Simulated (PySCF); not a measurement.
## NMR shielding calculation, with input and output: C4H9ClSi

System: C4H9ClSi.
Method: GIAO LDA/pcSseg-1 NMR shielding, non-relativistic, gas phase (PySCF 2.14.0).

The geometry comes from this level: PBE0-D3(BJ)/def2-SVP. Figures and captions count atoms from 1; the log counts them from 0 in places.

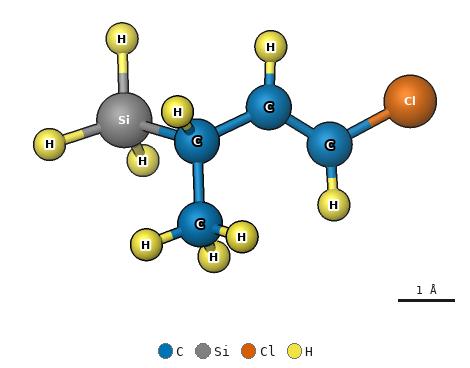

The structure as given in the input (ball-and-stick view, seen at a tilt). Bond lengths as drawn: C–C 1.34 to 1.52 Å, C–Cl 1.73 Å, C–H 1.09 to 1.11 Å, C–Si 1.91 Å and H–Si 1.49 to 1.50 Å.

## The input
```
{"job": {"xc": "LDA", "basis": "pcSseg-1", "kind": "nmr", "pop": false}, "charge": 0, "multiplicity": 1}
C     -0.815678    -1.325011     0.001921
C     -0.193556    -0.071753     0.608423
Si    -1.219627     1.476776     0.176075
C      1.231987     0.180184     0.231803
C      1.895554    -0.449849    -0.740937
Cl     3.532744    -0.079267    -1.150731
H     -1.837152    -1.483193     0.378652
H     -0.878182    -1.259115    -1.096323
H     -0.223337    -2.221472     0.247828
H     -0.241286    -0.138130     1.711971
H     -1.280513     1.633548    -1.309230
H     -0.594843     2.694484     0.776618
H     -2.610189     1.332073     0.710526
H      1.760495     0.963612     0.787199
H      1.469167    -1.244901    -1.355707
```

The first line tells a small driver script what to run in PySCF; the rest is the geometry in Å.

Hardware: 1 CPU thread, shared host.

Launched with:
```bash
OMP_NUM_THREADS=1 python <driver script> task.json out
```

## Log
```
coarse grid: 13176 points
cycle   1  E = -903.2275609872  dE =  2.704e-01  |g| = 5.177e-01  |ddm| = 3.515e+00
cycle   2  E = -903.0866867825  dE =  1.409e-01  |g| = 8.764e-01  |ddm| = 1.269e+00
cycle   3  E = -903.2896586785  dE = -2.030e-01  |g| = 1.889e-01  |ddm| = 9.930e-01
cycle   4  E = -903.2987297583  dE = -9.071e-03  |g| = 7.199e-02  |ddm| = 2.589e-01
cycle   5  E = -903.2999563288  dE = -1.227e-03  |g| = 2.491e-02  |ddm| = 8.683e-02
cycle   6  E = -903.3000985526  dE = -1.422e-04  |g| = 5.666e-03  |ddm| = 2.886e-02
cycle   7  E = -903.3001048308  dE = -6.278e-06  |g| = 2.265e-03  |ddm| = 6.937e-03
final grid: 116856 points
cycle   8  E = -903.3380619871  dE = -4.189e-05  |g| = 5.729e-03  |ddm| = 3.697e-02
cycle   9  E = -903.3380460994  dE =  1.589e-05  |g| = 9.790e-03  |ddm| = 1.454e-02
cycle  10  E = -903.3380703014  dE = -2.420e-05  |g| = 9.973e-04  |ddm| = 9.080e-03
cycle  11  E = -903.3380704919  dE = -1.905e-07  |g| = 4.964e-04  |ddm| = 1.215e-03
cycle  12  E = -903.3380705538  dE = -6.192e-08  |g| = 1.292e-04  |ddm| = 5.658e-04
cycle  13  E = -903.3380705580  dE = -4.200e-09  |g| = 4.205e-05  |ddm| = 1.690e-04
cycle  14  E = -903.3380705585  dE = -4.700e-10  |g| = 8.316e-06  |ddm| = 5.844e-05
```

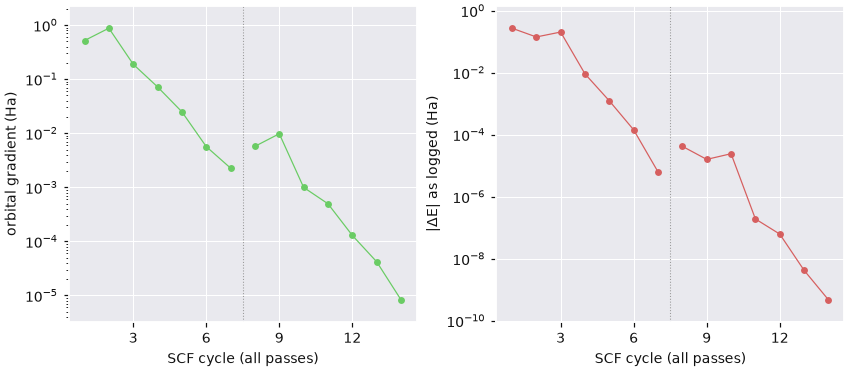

Convergence of the self-consistent field: orbital gradient and size of the energy change against the SCF cycle. The dotted line marks the change from a coarse to the final integration grid. The first 7 cycles use a coarse grid, the final grid takes over at cycle 8, and the field converges after 14 cycles in all.

```
converged SCF energy = -903.3380705585

GIAO shielding tensors (ppm)
atom      isotropic    diamagn.    paramagn.     s11        s22        s33       span
  0 C      166.508     248.710     -82.201    154.279    161.593    183.652     29.373
  1 C      154.289     250.401     -96.112    138.382    155.993    168.491     30.109
  2 Si     379.140     881.331    -502.191    330.777    357.077    449.564    118.787
  3 C       33.478     255.309    -221.832    -75.349     45.565    130.217    205.566
  4 C       48.800     253.366    -204.566    -41.914     70.567    117.747    159.662
  5 Cl     696.061    1144.773    -448.712    458.201    682.561    947.420    489.219
  6 H       29.517      29.065       0.453     24.832     27.737     35.983     11.151
  7 H       29.776      30.854      -1.078     26.938     27.678     34.713      7.775
  8 H       29.508      29.508       0.000     25.323     26.940     36.260     10.937
  9 H       28.647      30.448      -1.801     24.977     26.659     34.304      9.328
 10 H       27.100      28.515      -1.415     24.200     25.788     31.312      7.112
 11 H       26.561      28.371      -1.810     23.267     24.800     31.614      8.347
 12 H       26.557      28.290      -1.734     23.270     24.405     31.995      8.725
 13 H       24.515      30.802      -6.287     22.038     22.742     28.764      6.726
 14 H       25.142      30.662      -5.520     19.897     24.930     30.599     10.702
```

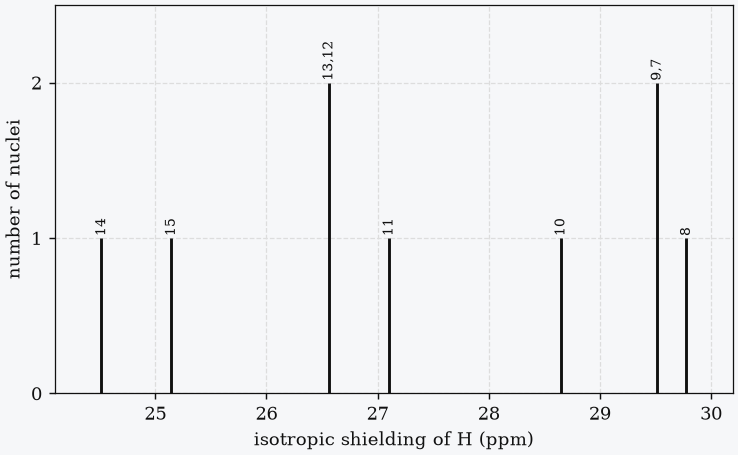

Isotropic shieldings of the hydrogen nuclei in this fixed geometry, labelled by atom number; shielding grows to the right, so chemical shift grows to the left. The least shielded is H14 (24.5 ppm), the most shielded H8 (29.8 ppm).

## Key numbers

| quantity | value |
| --- | --- |
| outcome | converged |
| total energy | −903.338071 hartree |
| HOMO | −6.01 eV |
| LUMO | −1.34 eV |
| dipole moment | 1.93 D |
| isotropic shielding, C | 33.5 to 166.5 ppm |
| isotropic shielding, Si | 379.1 ppm |
| isotropic shielding, Cl | 696.1 ppm |
| isotropic shielding, H | 24.5 to 29.8 ppm |
| wall time | 36 s |
| peak memory | 1 GiB |

Hardware used: one thread of AMD EPYC. The machine was shared with other jobs.
